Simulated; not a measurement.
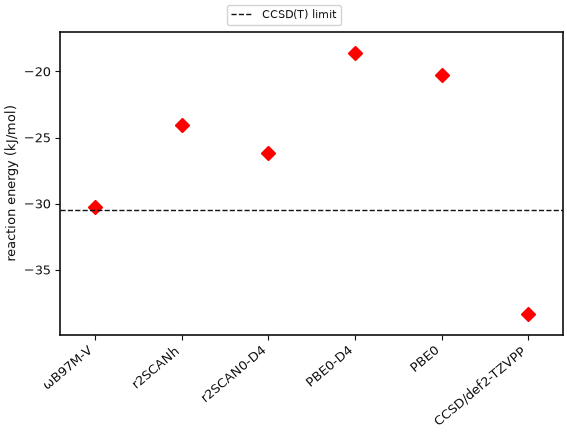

Electronic reaction energy of CH₆OSSi (OCS[SiH3]) + GeH₂O ([OH][GeH]) [singlet] → GeSiH₄O ([SiH3][O][GeH]) [singlet] + CH₄OS (OCS) (SMILES in brackets) at several levels (functionals in def2-TZVPP unless a basis is named), isolated molecules at PBE0-D4 triple-zeta geometries, minima by their frequencies, no zero-point or thermal terms. The line is frozen-core CCSD(T) at the basis limit (MP2 extrapolated from triple and quadruple zeta, plus CCSD(T) less MP2 in a smaller set). No dispersion term is added to r2SCANh and PBE0. The distance of CCSD/def2-TZVPP to the limit includes basis error.

> What do zero-point energy and temperature add?

Zero-point change −6.6 kJ/mol; at 298.15 K and 1 bar the CCSD(T) limit plus thermal terms gives an enthalpy of reaction of −36.6 and a free energy of −38.2 kJ/mol (harmonic PBE0-D4 modes, ideal gas).

> Give the values.

```tsv
level	kJ/mol	less CCSD(T) limit
ωB97M-V	−30.2	0.2
r2SCANh	−24.0	6.4
r2SCAN0-D4	−26.2	4.3
PBE0-D4	−18.6	11.8
PBE0	−20.3	10.2
CCSD/def2-TZVPP	−38.3	−7.9
CCSD(T) limit	−30.5	0.0
```

Known limits of this run: no scalar relativity up to krypton; outer-core shells are correlated without core-valence functions, which makes the correlated values less sure; one conformer of each flexible molecule.
